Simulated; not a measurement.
## SiPNH₈O: molecular dynamics (part 1 of 4)

The run: molecular dynamics of SiPNH₈O. Method and program: RKS PBE0-D4/def2-SVP.

It belongs to a series of runs on one base structure; here: dynamics from the highest image of the converged band. Figures and captions count atoms from 1; the log counts them from 0 in places.

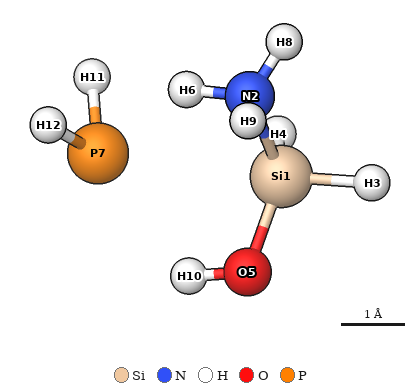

*The input geometry (ball-and-stick view, seen at a tilt; atoms are numbered from 1 in the order of the input).*

## The input
```yaml
crystal:
  periodic: [false, false, false]
  atoms:
    - { symbol: Si, position_ang: [-0.789432, 0.312199, 0.89358] }
    - { symbol: "N", position_ang: [-0.126188, -1.328634, 0.206041] }
    - { symbol: H, position_ang: [-1.540386, -0.262585, 2.053305] }
    - { symbol: H, position_ang: [-1.793195, 0.813747, -0.073822] }
    - { symbol: O, position_ang: [0.341184, 1.242447, 1.644978] }
    - { symbol: H, position_ang: [0.323265, -0.873561, -0.669326] }
    - { symbol: P, position_ang: [0.902805, 1.101442, -1.426641] }
    - { symbol: H, position_ang: [-0.829112, -2.047103, 0.004839] }
    - { symbol: H, position_ang: [0.608426, -1.732821, 0.793341] }
    - { symbol: H, position_ang: [0.872295, 1.70626, 0.973508] }
    - { symbol: H, position_ang: [0.072929, 0.844503, -2.560489] }
    - { symbol: H, position_ang: [1.957409, 0.224207, -1.839315] }
basis:
  gaussian: { orbitals: def2-SVP }
hamiltonian:
  xc: pbe0
  dispersion: d4
md:
  timestep: 0.5
  n_steps: 200
  ensemble: nve
  temperature: 300.0
  initial_velocities: maxwell_boltzmann
  seed: 2939
```

Run as:
```bash
dft run input.yaml --threads 2 --pin off --max-ram 3072MiB --backend cpu --events-out ev --progress --plain --runs-dir out
```

## Output
```
Engine: dft, x86_64-unknown-linux-gnu
Functional definition: PBE0
  parameter a = 0.25
  parameter kappa = 0.804
  parameter beta = 0.06672455060314922
  exchange = (1 - a)*pbe_x(kappa = kappa, mu = beta*pi^2/3) + a*exact_x
  correlation = pbe_c(beta = beta)
1082 factors; integrals over basis functions are off by at most 3.2e-4 eV
mean field evaluation 1: about -20808.6563 eV, gradient 5.6e1 eV
mean field evaluation 2: about -20802.2126 eV, gradient 8.1e1 eV
mean field evaluation 4: about -20814.5859 eV, gradient 3.0e0 eV
mean field evaluation 8: about -20814.6151 eV, gradient 3.4e-2 eV
mean field -20814.61510186 eV, -764.9229963406 hartree, gradient 7.1e-5 eV, S^2 0.000000; 0 other end points of the search recorded, 0 dependent functions left out
the calculation of the forces begins
reference -20814.61512814 eV, -764.9229973063 hartree; 26, 26 occupied and 78, 78 virtual orbitals, 1082 factors
md step     0: t =     0.00 fs  T =   300.0 K  F+E_penalty+E_count = -20814.83729329 eV  E_kin = 0.387780 eV  conserved = -20814.44951329 eV  (24 SCF iters)
these checks for a lower state are left out or cut short: starts, cluster_reference, orbital_swaps, neighbouring_geometries, increment
1082 factors; integrals over basis functions are off by at most 3.2e-4 eV
mean field evaluation 16: about -20814.5950 eV, gradient 9.9e-1 eV
mean field -20814.60871555 eV, -764.9227616481 hartree, gradient 4.3e-5 eV, S^2 0.000000; 0 other end points of the search recorded, 0 dependent functions left out
the calculation of the forces begins
reference -20814.60874180 eV, -764.9227626127 hartree; 26, 26 occupied and 78, 78 virtual orbitals, 1082 factors
md step     1: t =     0.50 fs  T =   295.1 K  F+E_penalty+E_count = -20814.83079937 eV  E_kin = 0.381397 eV  conserved = -20814.44940277 eV  (25 SCF iters, 3 dispersion substeps)
[... from here on the SCF iterations and repeated set-up lines of each step are left out, up to the last step ...]
md step     2: t =     1.00 fs  T =   281.5 K  F+E_penalty+E_count = -20814.81295313 eV  E_kin = 0.363830 eV  conserved = -20814.44912296 eV  (26 SCF iters, 3 dispersion substeps)
md step     3: t =     1.50 fs  T =   262.5 K  F+E_penalty+E_count = -20814.78808203 eV  E_kin = 0.339313 eV  conserved = -20814.44876929 eV  (26 SCF iters, 3 dispersion substeps)
md step     4: t =     2.00 fs  T =   242.3 K  F+E_penalty+E_count = -20814.76164310 eV  E_kin = 0.313170 eV  conserved = -20814.44847334 eV  (25 SCF iters, 3 dispersion substeps)
md step     5: t =     2.50 fs  T =   224.3 K  F+E_penalty+E_count = -20814.73821163 eV  E_kin = 0.289876 eV  conserved = -20814.44833524 eV  (25 SCF iters, 3 dispersion substeps)
md step     6: t =     3.00 fs  T =   210.1 K  F+E_penalty+E_count = -20814.71995601 eV  E_kin = 0.271586 eV  conserved = -20814.44836979 eV  (25 SCF iters, 3 dispersion substeps)
md step     7: t =     3.50 fs  T =   199.5 K  F+E_penalty+E_count = -20814.70640152 eV  E_kin = 0.257896 eV  conserved = -20814.44850579 eV  (26 SCF iters, 3 dispersion substeps)
md step     8: t =     4.00 fs  T =   191.0 K  F+E_penalty+E_count = -20814.69548609 eV  E_kin = 0.246846 eV  conserved = -20814.44864058 eV  (25 SCF iters, 3 dispersion substeps)
md step     9: t =     4.50 fs  T =   182.9 K  F+E_penalty+E_count = -20814.68511825 eV  E_kin = 0.236418 eV  conserved = -20814.44870071 eV  (26 SCF iters, 3 dispersion substeps)
md step    10: t =     5.00 fs  T =   174.6 K  F+E_penalty+E_count = -20814.67431960 eV  E_kin = 0.225648 eV  conserved = -20814.44867180 eV  (26 SCF iters, 3 dispersion substeps)
md step    11: t =     5.50 fs  T =   166.3 K  F+E_penalty+E_count = -20814.66348872 eV  E_kin = 0.214900 eV  conserved = -20814.44858852 eV  (26 SCF iters, 3 dispersion substeps)
md step    12: t =     6.00 fs  T =   158.9 K  F+E_penalty+E_count = -20814.65388766 eV  E_kin = 0.205378 eV  conserved = -20814.44850963 eV  (25 SCF iters, 3 dispersion substeps)
md step    13: t =     6.50 fs  T =   153.4 K  F+E_penalty+E_count = -20814.64674245 eV  E_kin = 0.198254 eV  conserved = -20814.44848830 eV  (26 SCF iters, 3 dispersion substeps)
md step    14: t =     7.00 fs  T =   150.0 K  F+E_penalty+E_count = -20814.64240944 eV  E_kin = 0.193859 eV  conserved = -20814.44855068 eV  (26 SCF iters, 3 dispersion substeps)
md step    15: t =     7.50 fs  T =   148.0 K  F+E_penalty+E_count = -20814.63995844 eV  E_kin = 0.191273 eV  conserved = -20814.44868518 eV  (25 SCF iters, 3 dispersion substeps)
md step    16: t =     8.00 fs  T =   145.8 K  F+E_penalty+E_count = -20814.63735011 eV  E_kin = 0.188503 eV  conserved = -20814.44884720 eV  (26 SCF iters, 3 dispersion substeps)
md step    17: t =     8.50 fs  T =   141.7 K  F+E_penalty+E_count = -20814.63215627 eV  E_kin = 0.183187 eV  conserved = -20814.44896881 eV  (25 SCF iters, 3 dispersion substeps)
md step    18: t =     9.00 fs  T =   134.3 K  F+E_penalty+E_count = -20814.62260659 eV  E_kin = 0.173621 eV  conserved = -20814.44898551 eV  (25 SCF iters, 3 dispersion substeps)
md step    19: t =     9.50 fs  T =   123.6 K  F+E_penalty+E_count = -20814.60859812 eV  E_kin = 0.159740 eV  conserved = -20814.44885766 eV  (26 SCF iters, 3 dispersion substeps)
md step    20: t =    10.00 fs  T =   111.2 K  F+E_penalty+E_count = -20814.59228909 eV  E_kin = 0.143694 eV  conserved = -20814.44859495 eV  (26 SCF iters, 3 dispersion substeps)
md step    21: t =    10.50 fs  T =   100.3 K  F+E_penalty+E_count = -20814.57789990 eV  E_kin = 0.129628 eV  conserved = -20814.44827190 eV  (25 SCF iters, 3 dispersion substeps)
md step    22: t =    11.00 fs  T =    94.8 K  F+E_penalty+E_count = -20814.57051354 eV  E_kin = 0.122498 eV  conserved = -20814.44801526 eV  (24 SCF iters, 3 dispersion substeps)
md step    23: t =    11.50 fs  T =    97.6 K  F+E_penalty+E_count = -20814.57410822 eV  E_kin = 0.126158 eV  conserved = -20814.44795068 eV  (24 SCF iters, 3 dispersion substeps)
md step    24: t =    12.00 fs  T =   109.5 K  F+E_penalty+E_count = -20814.58965098 eV  E_kin = 0.141521 eV  conserved = -20814.44812964 eV  (23 SCF iters, 3 dispersion substeps)
md step    25: t =    12.50 fs  T =   128.3 K  F+E_penalty+E_count = -20814.61433784 eV  E_kin = 0.165848 eV  conserved = -20814.44849003 eV  (23 SCF iters, 3 dispersion substeps)
md step    26: t =    13.00 fs  T =   149.8 K  F+E_penalty+E_count = -20814.64254509 eV  E_kin = 0.193657 eV  conserved = -20814.44888825 eV  (26 SCF iters, 3 dispersion substeps)
md step    27: t =    13.50 fs  T =   169.3 K  F+E_penalty+E_count = -20814.66801616 eV  E_kin = 0.218837 eV  conserved = -20814.44917889 eV  (26 SCF iters, 3 dispersion substeps)
md step    28: t =    14.00 fs  T =   183.2 K  F+E_penalty+E_count = -20814.68610228 eV  E_kin = 0.236820 eV  conserved = -20814.44928253 eV  (26 SCF iters, 3 dispersion substeps)
md step    29: t =    14.50 fs  T =   190.2 K  F+E_penalty+E_count = -20814.69502306 eV  E_kin = 0.245817 eV  conserved = -20814.44920634 eV  (26 SCF iters, 3 dispersion substeps)
md step    30: t =    15.00 fs  T =   190.9 K  F+E_penalty+E_count = -20814.69581717 eV  E_kin = 0.246800 eV  conserved = -20814.44901702 eV  (27 SCF iters, 3 dispersion substeps)
md step    31: t =    15.50 fs  T =   187.6 K  F+E_penalty+E_count = -20814.69133745 eV  E_kin = 0.242537 eV  conserved = -20814.44880059 eV  (27 SCF iters, 3 dispersion substeps)
md step    32: t =    16.00 fs  T =   182.8 K  F+E_penalty+E_count = -20814.68492054 eV  E_kin = 0.236294 eV  conserved = -20814.44862655 eV  (26 SCF iters, 3 dispersion substeps)
md step    33: t =    16.50 fs  T =   178.5 K  F+E_penalty+E_count = -20814.67929157 eV  E_kin = 0.230763 eV  conserved = -20814.44852851 eV  (26 SCF iters, 3 dispersion substeps)
md step    34: t =    17.00 fs  T =   176.0 K  F+E_penalty+E_count = -20814.67599927 eV  E_kin = 0.227491 eV  conserved = -20814.44850821 eV  (26 SCF iters, 3 dispersion substeps)
md step    35: t =    17.50 fs  T =   175.5 K  F+E_penalty+E_count = -20814.67537835 eV  E_kin = 0.226835 eV  conserved = -20814.44854312 eV  (27 SCF iters, 3 dispersion substeps)
md step    36: t =    18.00 fs  T =   176.6 K  F+E_penalty+E_count = -20814.67689897 eV  E_kin = 0.228300 eV  conserved = -20814.44859901 eV  (26 SCF iters, 3 dispersion substeps)
md step    37: t =    18.50 fs  T =   178.8 K  F+E_penalty+E_count = -20814.67972037 eV  E_kin = 0.231083 eV  conserved = -20814.44863726 eV  (26 SCF iters, 3 dispersion substeps)
md step    38: t =    19.00 fs  T =   181.5 K  F+E_penalty+E_count = -20814.68329646 eV  E_kin = 0.234669 eV  conserved = -20814.44862776 eV  (26 SCF iters, 3 dispersion substeps)
md step    39: t =    19.50 fs  T =   185.1 K  F+E_penalty+E_count = -20814.68782700 eV  E_kin = 0.239260 eV  conserved = -20814.44856652 eV  (27 SCF iters, 3 dispersion substeps)
md step    40: t =    20.00 fs  T =   190.2 K  F+E_penalty+E_count = -20814.69428284 eV  E_kin = 0.245792 eV  conserved = -20814.44849078 eV  (27 SCF iters, 3 dispersion substeps)
md step    41: t =    20.50 fs  T =   197.5 K  F+E_penalty+E_count = -20814.70380577 eV  E_kin = 0.255335 eV  conserved = -20814.44847051 eV  (26 SCF iters, 3 dispersion substeps)
md step    42: t =    21.00 fs  T =   207.4 K  F+E_penalty+E_count = -20814.71664901 eV  E_kin = 0.268083 eV  conserved = -20814.44856557 eV  (25 SCF iters, 3 dispersion substeps)
md step    43: t =    21.50 fs  T =   218.6 K  F+E_penalty+E_count = -20814.73130666 eV  E_kin = 0.282534 eV  conserved = -20814.44877275 eV  (25 SCF iters, 3 dispersion substeps)
md step    44: t =    22.00 fs  T =   228.7 K  F+E_penalty+E_count = -20814.74459049 eV  E_kin = 0.295578 eV  conserved = -20814.44901268 eV  (25 SCF iters, 3 dispersion substeps)
md step    45: t =    22.50 fs  T =   234.9 K  F+E_penalty+E_count = -20814.75284534 eV  E_kin = 0.303675 eV  conserved = -20814.44917059 eV  (26 SCF iters, 3 dispersion substeps)
md step    46: t =    23.00 fs  T =   235.6 K  F+E_penalty+E_count = -20814.75368247 eV  E_kin = 0.304517 eV  conserved = -20814.44916555 eV  (26 SCF iters, 3 dispersion substeps)
md step    47: t =    23.50 fs  T =   230.7 K  F+E_penalty+E_count = -20814.74723483 eV  E_kin = 0.298248 eV  conserved = -20814.44898687 eV  (25 SCF iters, 3 dispersion substeps)
md step    48: t =    24.00 fs  T =   222.5 K  F+E_penalty+E_count = -20814.73633073 eV  E_kin = 0.287639 eV  conserved = -20814.44869126 eV  (26 SCF iters, 3 dispersion substeps)
md step    49: t =    24.50 fs  T =   214.5 K  F+E_penalty+E_count = -20814.72563681 eV  E_kin = 0.277269 eV  conserved = -20814.44836781 eV  (26 SCF iters, 3 dispersion substeps)
md step    50: t =    25.00 fs  T =   210.6 K  F+E_penalty+E_count = -20814.72028699 eV  E_kin = 0.272188 eV  conserved = -20814.44809875 eV  (26 SCF iters, 3 dispersion substeps)
md step    51: t =    25.50 fs  T =   214.0 K  F+E_penalty+E_count = -20814.72457722 eV  E_kin = 0.276637 eV  conserved = -20814.44794005 eV  (26 SCF iters, 3 dispersion substeps)
md step    52: t =    26.00 fs  T =   226.8 K  F+E_penalty+E_count = -20814.74108257 eV  E_kin = 0.293170 eV  conserved = -20814.44791236 eV  (26 SCF iters, 3 dispersion substeps)
md step    53: t =    26.50 fs  T =   249.4 K  F+E_penalty+E_count = -20814.77033100 eV  E_kin = 0.322330 eV  conserved = -20814.44800105 eV  (26 SCF iters, 3 dispersion substeps)
md step    54: t =    27.00 fs  T =   280.7 K  F+E_penalty+E_count = -20814.81102674 eV  E_kin = 0.362864 eV  conserved = -20814.44816278 eV  (25 SCF iters, 3 dispersion substeps)
md step    55: t =    27.50 fs  T =   319.1 K  F+E_penalty+E_count = -20814.86075082 eV  E_kin = 0.412420 eV  conserved = -20814.44833067 eV  (25 SCF iters, 3 dispersion substeps)
md step    56: t =    28.00 fs  T =   362.5 K  F+E_penalty+E_count = -20814.91701612 eV  E_kin = 0.468581 eV  conserved = -20814.44843553 eV  (25 SCF iters, 3 dispersion substeps)
md step    57: t =    28.50 fs  T =   410.0 K  F+E_penalty+E_count = -20814.97837407 eV  E_kin = 0.529942 eV  conserved = -20814.44843218 eV  (25 SCF iters, 3 dispersion substeps)
md step    58: t =    29.00 fs  T =   461.7 K  F+E_penalty+E_count = -20815.04511156 eV  E_kin = 0.596774 eV  conserved = -20814.44833758 eV  (25 SCF iters, 3 dispersion substeps)
md step    59: t =    29.50 fs  T =   518.9 K  F+E_penalty+E_count = -20815.11900457 eV  E_kin = 0.670755 eV  conserved = -20814.44824920 eV  (26 SCF iters, 3 dispersion substeps)
md step    60: t =    30.00 fs  T =   583.0 K  F+E_penalty+E_count = -20815.20187559 eV  E_kin = 0.753549 eV  conserved = -20814.44832678 eV  (24 SCF iters, 3 dispersion substeps)
md step    61: t =    30.50 fs  T =   653.4 K  F+E_penalty+E_count = -20815.29326470 eV  E_kin = 0.844526 eV  conserved = -20814.44873902 eV  (24 SCF iters, 3 dispersion substeps)
md step    62: t =    31.00 fs  T =   726.0 K  F+E_penalty+E_count = -20815.38804927 eV  E_kin = 0.938448 eV  conserved = -20814.44960169 eV  (25 SCF iters, 3 dispersion substeps)
md step    63: t =    31.50 fs  T =   792.2 K  F+E_penalty+E_count = -20815.47493358 eV  E_kin = 1.023994 eV  conserved = -20814.45093998 eV  (25 SCF iters, 3 dispersion substeps)
md step    64: t =    32.00 fs  T =   838.5 K  F+E_penalty+E_count = -20815.53642871 eV  E_kin = 1.083785 eV  conserved = -20814.45264328 eV  (25 SCF iters, 3 dispersion substeps)
md step    65: t =    32.50 fs  T =   848.5 K  F+E_penalty+E_count = -20815.55108605 eV  E_kin = 1.096750 eV  conserved = -20814.45433561 eV  (24 SCF iters, 3 dispersion substeps)
md step    66: t =    33.00 fs  T =   808.1 K  F+E_penalty+E_count = -20815.49975277 eV  E_kin = 1.044539 eV  conserved = -20814.45521387 eV  (24 SCF iters, 3 dispersion substeps)
md step    67: t =    33.50 fs  T =   714.5 K  F+E_penalty+E_count = -20815.37776083 eV  E_kin = 0.923625 eV  conserved = -20814.45413572 eV  (24 SCF iters, 3 dispersion substeps)
md step    68: t =    34.00 fs  T =   588.1 K  F+E_penalty+E_count = -20815.21065370 eV  E_kin = 0.760159 eV  conserved = -20814.45049437 eV  (24 SCF iters, 3 dispersion substeps)
md step    69: t =    34.50 fs  T =   475.5 K  F+E_penalty+E_count = -20815.06024853 eV  E_kin = 0.614610 eV  conserved = -20814.44563857 eV  (24 SCF iters, 3 dispersion substeps)
md step    70: t =    35.00 fs  T =   432.7 K  F+E_penalty+E_count = -20815.00218951 eV  E_kin = 0.559292 eV  conserved = -20814.44289760 eV  (24 SCF iters, 3 dispersion substeps)
md step    71: t =    35.50 fs  T =   489.7 K  F+E_penalty+E_count = -20815.07763143 eV  E_kin = 0.632993 eV  conserved = -20814.44463795 eV  (24 SCF iters, 3 dispersion substeps)
md step    72: t =    36.00 fs  T =   627.3 K  F+E_penalty+E_count = -20815.26033906 eV  E_kin = 0.810835 eV  conserved = -20814.44950455 eV  (25 SCF iters, 3 dispersion substeps)
md step    73: t =    36.50 fs  T =   790.3 K  F+E_penalty+E_count = -20815.47558911 eV  E_kin = 1.021577 eV  conserved = -20814.45401180 eV  (24 SCF iters, 3 dispersion substeps)
md step    74: t =    37.00 fs  T =   923.7 K  F+E_penalty+E_count = -20815.64997810 eV  E_kin = 1.193956 eV  conserved = -20814.45602189 eV  (24 SCF iters, 3 dispersion substeps)
md step    75: t =    37.50 fs  T =   997.2 K  F+E_penalty+E_count = -20815.74470918 eV  E_kin = 1.289045 eV  conserved = -20814.45566397 eV  (24 SCF iters, 3 dispersion substeps)
md step    76: t =    38.00 fs  T =  1007.8 K  F+E_penalty+E_count = -20815.75682117 eV  E_kin = 1.302742 eV  conserved = -20814.45407921 eV  (24 SCF iters, 3 dispersion substeps)
md step    77: t =    38.50 fs  T =   968.4 K  F+E_penalty+E_count = -20815.70403758 eV  E_kin = 1.251782 eV  conserved = -20814.45225560 eV  (24 SCF iters, 3 dispersion substeps)
md step    78: t =    39.00 fs  T =   896.9 K  F+E_penalty+E_count = -20815.61009279 eV  E_kin = 1.159378 eV  conserved = -20814.45071527 eV  (24 SCF iters, 3 dispersion substeps)
md step    79: t =    39.50 fs  T =   809.7 K  F+E_penalty+E_count = -20815.49625569 eV  E_kin = 1.046634 eV  conserved = -20814.44962198 eV  (24 SCF iters, 3 dispersion substeps)
md step    80: t =    40.00 fs  T =   718.9 K  F+E_penalty+E_count = -20815.37817550 eV  E_kin = 0.929235 eV  conserved = -20814.44894045 eV  (25 SCF iters, 3 dispersion substeps)
md step    81: t =    40.50 fs  T =   632.3 K  F+E_penalty+E_count = -20815.26591739 eV  E_kin = 0.817375 eV  conserved = -20814.44854206 eV  (25 SCF iters, 3 dispersion substeps)
md step    82: t =    41.00 fs  T =   554.9 K  F+E_penalty+E_count = -20815.16556658 eV  E_kin = 0.717281 eV  conserved = -20814.44828509 eV  (24 SCF iters, 3 dispersion substeps)
md step    83: t =    41.50 fs  T =   489.8 K  F+E_penalty+E_count = -20815.08116872 eV  E_kin = 0.633095 eV  conserved = -20814.44807330 eV  (24 SCF iters, 3 dispersion substeps)
md step    84: t =    42.00 fs  T =   439.6 K  F+E_penalty+E_count = -20815.01608186 eV  E_kin = 0.568205 eV  conserved = -20814.44787650 eV  (24 SCF iters, 3 dispersion substeps)
md step    85: t =    42.50 fs  T =   406.7 K  F+E_penalty+E_count = -20814.97340851 eV  E_kin = 0.525700 eV  conserved = -20814.44770853 eV  (25 SCF iters, 3 dispersion substeps)
md step    86: t =    43.00 fs  T =   393.2 K  F+E_penalty+E_count = -20814.95580209 eV  E_kin = 0.508211 eV  conserved = -20814.44759060 eV  (25 SCF iters, 3 dispersion substeps)
md step    87: t =    43.50 fs  T =   400.5 K  F+E_penalty+E_count = -20814.96515694 eV  E_kin = 0.517625 eV  conserved = -20814.44753183 eV  (24 SCF iters, 3 dispersion substeps)
md step    88: t =    44.00 fs  T =   429.3 K  F+E_penalty+E_count = -20815.00245192 eV  E_kin = 0.554914 eV  conserved = -20814.44753839 eV  (24 SCF iters, 3 dispersion substeps)
md step    89: t =    44.50 fs  T =   479.7 K  F+E_penalty+E_count = -20815.06764274 eV  E_kin = 0.620014 eV  conserved = -20814.44762911 eV  (25 SCF iters, 3 dispersion substeps)
md step    90: t =    45.00 fs  T =   550.4 K  F+E_penalty+E_count = -20815.15935967 eV  E_kin = 0.711508 eV  conserved = -20814.44785178 eV  (25 SCF iters, 3 dispersion substeps)
md step    91: t =    45.50 fs  T =   639.0 K  F+E_penalty+E_count = -20815.27422774 eV  E_kin = 0.825943 eV  conserved = -20814.44828443 eV  (24 SCF iters, 3 dispersion substeps)
md step    92: t =    46.00 fs  T =   740.2 K  F+E_penalty+E_count = -20815.40580270 eV  E_kin = 0.956775 eV  conserved = -20814.44902793 eV  (24 SCF iters, 3 dispersion substeps)
md step    93: t =    46.50 fs  T =   845.6 K  F+E_penalty+E_count = -20815.54324744 eV  E_kin = 1.093058 eV  conserved = -20814.45018905 eV  (24 SCF iters, 3 dispersion substeps)
md step    94: t =    47.00 fs  T =   942.4 K  F+E_penalty+E_count = -20815.67004270 eV  E_kin = 1.218202 eV  conserved = -20814.45184082 eV  (24 SCF iters, 3 dispersion substeps)
md step    95: t =    47.50 fs  T =  1013.1 K  F+E_penalty+E_count = -20815.76341147 eV  E_kin = 1.309491 eV  conserved = -20814.45392052 eV  (24 SCF iters, 3 dispersion substeps)
md step    96: t =    48.00 fs  T =  1036.8 K  F+E_penalty+E_count = -20815.79611233 eV  E_kin = 1.340118 eV  conserved = -20814.45599478 eV  (24 SCF iters, 3 dispersion substeps)
md step    97: t =    48.50 fs  T =   995.6 K  F+E_penalty+E_count = -20815.74386782 eV  E_kin = 1.286870 eV  conserved = -20814.45699786 eV  (24 SCF iters, 3 dispersion substeps)
md step    98: t =    49.00 fs  T =   886.8 K  F+E_penalty+E_count = -20815.60164527 eV  E_kin = 1.146298 eV  conserved = -20814.45534742 eV  (24 SCF iters, 3 dispersion substeps)
md step    99: t =    49.50 fs  T =   738.8 K  F+E_penalty+E_count = -20815.40525544 eV  E_kin = 0.954945 eV  conserved = -20814.45030994 eV  (24 SCF iters, 3 dispersion substeps)
```

Cost: the PBE0-D4/def2-SVP dynamics run behind this (12 atoms in its input) took 7.8 min of wall time on 2 threads of Intel Xeon 6975P-C (Granite Rapids), with a peak memory of 0.25 GiB. The host was shared with other jobs. The program was a development build.
